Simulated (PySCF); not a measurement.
# NMR shielding calculation of C2F2NO2 (charge −1)

C2F2NO2, charge −1, computed with GIAO PBE0/pcSseg-1 NMR shielding, non-relativistic, gas phase (PySCF 2.14.0).

The geometry comes from this level: GFN2-xTB, MD frame. Figures and captions count atoms from 1; the log counts them from 0 in places.

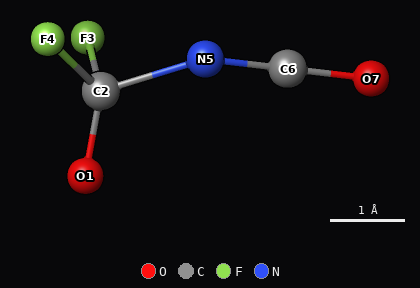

**Figure 1.** The structure as given in the input (ball-and-stick view, seen at a tilt; atoms are numbered from 1 in the order of the input). Bond lengths as drawn: C–F 1.38 to 1.41 Å, C–N 1.19 to 1.54 Å and C–O 1.18 to 1.19 Å.

**Input file**
```
{"job": {"kind": "nmr", "xc": "PBE0", "basis": "pcSseg-1", "pop": false}, "charge": -1, "multiplicity": 1, "parts": [{"atoms": "0-3", "charge": 0, "multiplicity": 1}, {"atoms": "4-6", "charge": -1, "multiplicity": 1}]}
O     -0.067924     1.257094    -1.005929
C      0.428676     0.404285    -0.342721
F     -0.396929    -0.663051    -0.070963
F      1.619726    -0.190012    -0.812591
N      0.871160     0.772094     1.087874
C      0.455511     1.256019     2.088634
O      0.140209     1.785613     3.092524
```

The first line tells a small driver script what to run in PySCF; the rest is the geometry in Å.

Hardware: 1 CPU thread, shared host.

Run as:
```bash
OMP_NUM_THREADS=1 python <driver script> task.json out
```

**Log**
```
coarse grid: 7584 points
cycle   1  E = -480.3074542591  dE =  1.355e+00  |g| = 1.253e+00  |ddm| = 2.549e+00
cycle   2  E = -479.7280515702  dE =  5.794e-01  |g| = 2.220e+00  |ddm| = 1.978e+00
cycle   3  E = -480.5381967296  dE = -8.101e-01  |g| = 4.202e-01  |ddm| = 1.457e+00
cycle   4  E = -480.5704037195  dE = -3.221e-02  |g| = 1.243e-01  |ddm| = 3.080e-01
cycle   5  E = -480.5729475788  dE = -2.544e-03  |g| = 5.797e-02  |ddm| = 9.890e-02
cycle   6  E = -480.5735153645  dE = -5.678e-04  |g| = 1.241e-02  |ddm| = 3.789e-02
cycle   7  E = -480.5735425812  dE = -2.722e-05  |g| = 3.009e-03  |ddm| = 9.105e-03
cycle   8  E = -480.5735440422  dE = -1.461e-06  |g| = 1.290e-03  |ddm| = 2.102e-03
final grid: 79032 points
cycle   9  E = -480.6481539040  dE = -8.926e-06  |g| = 1.316e-02  |ddm| = 1.716e-02
cycle  10  E = -480.6480544770  dE =  9.943e-05  |g| = 2.668e-02  |ddm| = 2.081e-02
cycle  11  E = -480.6481807509  dE = -1.263e-04  |g| = 3.572e-03  |ddm| = 1.554e-02
cycle  12  E = -480.6481833370  dE = -2.586e-06  |g| = 2.972e-04  |ddm| = 2.100e-03
cycle  13  E = -480.6481833461  dE = -9.117e-09  |g| = 2.207e-04  |ddm| = 2.708e-04
cycle  14  E = -480.6481833535  dE = -7.341e-09  |g| = 2.233e-05  |ddm| = 1.217e-04
cycle  15  E = -480.6481833535  dE = -5.593e-11  |g| = 1.274e-05  |ddm| = 1.718e-05
```

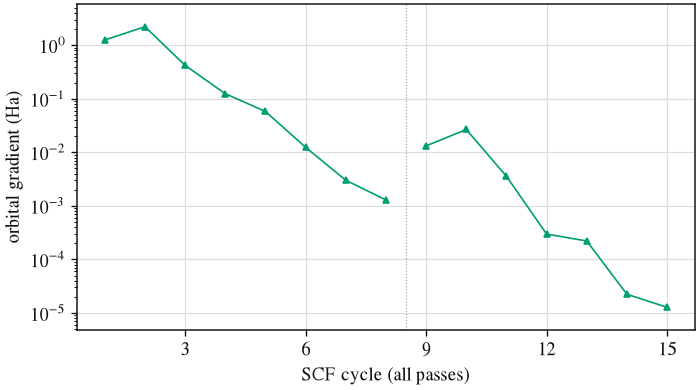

**Figure 2.** Convergence of the self-consistent field: orbital gradient against the SCF cycle. The dotted line marks the change from a coarse to the final integration grid. The first 8 cycles use a coarse grid, the final grid takes over at cycle 9, and the field converges after 15 cycles in all.

```
converged SCF energy = -480.6481833535

GIAO shielding tensors (ppm)
atom      isotropic    diamagn.    paramagn.     s11        s22        s33       span
  0 O      133.973     401.000    -267.027     83.825    125.976    192.119    108.294
  1 C       70.736     233.959    -163.223     21.699     28.824    161.684    139.986
  2 F      194.329     480.902    -286.574     79.030    140.767    363.189    284.160
  3 F      213.731     476.547    -262.816    103.663    151.315    386.214    282.551
  4 N      171.720     336.704    -164.985     74.954     86.864    353.341    278.387
  5 C       63.278     259.048    -195.770    -35.119    -31.338    256.291    291.410
  6 O      221.636     401.729    -180.093    128.695    180.025    356.186    227.491
```

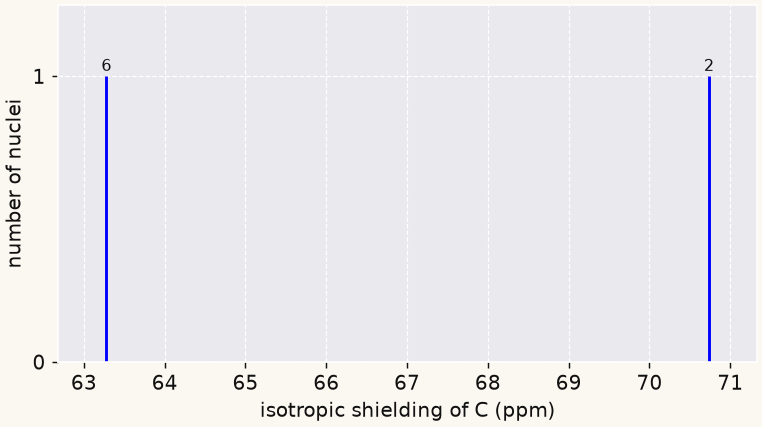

**Figure 3.** Isotropic shieldings of the carbon nuclei in this fixed geometry, labelled by atom number; shielding grows to the right, so chemical shift grows to the left. The least shielded is C6 (63.3 ppm), the most shielded C2 (70.7 ppm).

**Summary**

- outcome: converged
- total energy: −480.648183 hartree
- HOMO: −2.63 eV
- LUMO: 5.68 eV
- isotropic shielding, O: 134.0 to 221.6 ppm
- isotropic shielding, C: 63.3 to 70.7 ppm
- isotropic shielding, F: 194.3 to 213.7 ppm
- isotropic shielding, N: 171.7 ppm
- wall time: 11 s
- peak memory: 0.54 GiB

Hardware used: one thread of Arm Neoverse N1. The machine was shared with other jobs.
